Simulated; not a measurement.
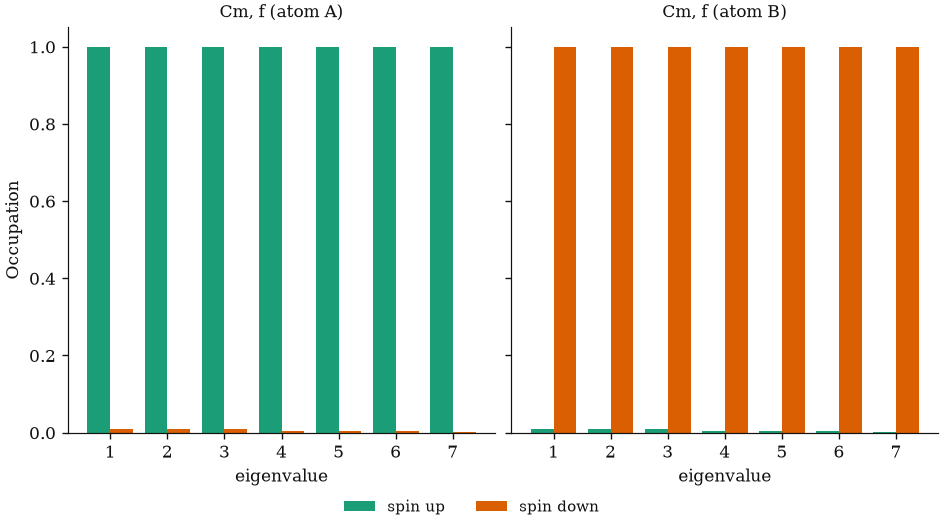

Figure made from data computed with an electronic-structure code.

Eigenvalues of the local occupation matrix of the f shell, one panel for each unlike atom (Löwdin-orthogonalised atomic projectors).

Input of the run:

```
crystal:
  lattice:
    - [6.02808453, 3.01404227, 3.01404227]
    - [3.01404227, 6.02808453, 3.01404227]
    - [3.01404227, 3.01404227, 6.02808453]
  atoms:
    - { symbol: Cm, position: [0.0, 0.0, 0.0], spin: 7.0 }
    - { symbol: Cm, position: [0.5, 0.5, 0.5], spin: -7.0 }
    - { symbol: As, position: [0.25, 0.25, 0.25] }
    - { symbol: As, position: [0.75, 0.75, 0.75] }
kpoints:
  mp_grid: { grid: [6, 6, 6], shift: [0, 0, 0] }
magnetization:
  spin_polarized: true
scf:
  occupations: { method: fermi_dirac, width: 0.0388 }
  lower_state_search: "off"
  max_iter: 200
hamiltonian:
  pseudopotentials: { kind: paw }
  xc: pbe
  hubbard:
    projectors: all-electron-ortho-atomic
    sites: [{ species: Cm, l: f, u_eff: 6.56 }]
basis:
  ecutwfc: 420
  fft_grid_basis: typed
output:
  forces: true
  stress: true
  eigenvalues: true
  bader: true
  populations: true
  elf: true
  write_potential: true
  volumetric_format: npy
  dos:
    e_range: [-12, 8]
    de: 0.05
    projected: { site_lists: { As: [As], Cm: [Cm] } }
checkpoint:
  read: saved_state
```

### How many states of the shell are filled, counting eigenvalues over 0.6?

Counting eigenvalues over 0.6 as filled, Cm (atom A) has 7 filled f states (f⁷), 7 up and 0 down; the eigenvalues sum to 7.0; Cm (atom B) has 7 filled f states (f⁷), 0 up and 7 down; the eigenvalues sum to 7.0.

The run may have settled in a state above the lowest, so this need not be the ground state. The structure was built from a prototype or by substitution, so it need not be a known phase. Spin-orbit coupling is left out, which matters for Cm.

The run behind this (4 atoms in its input) took 44 s of wall time on one thread (processor not recorded). The program was a development build.
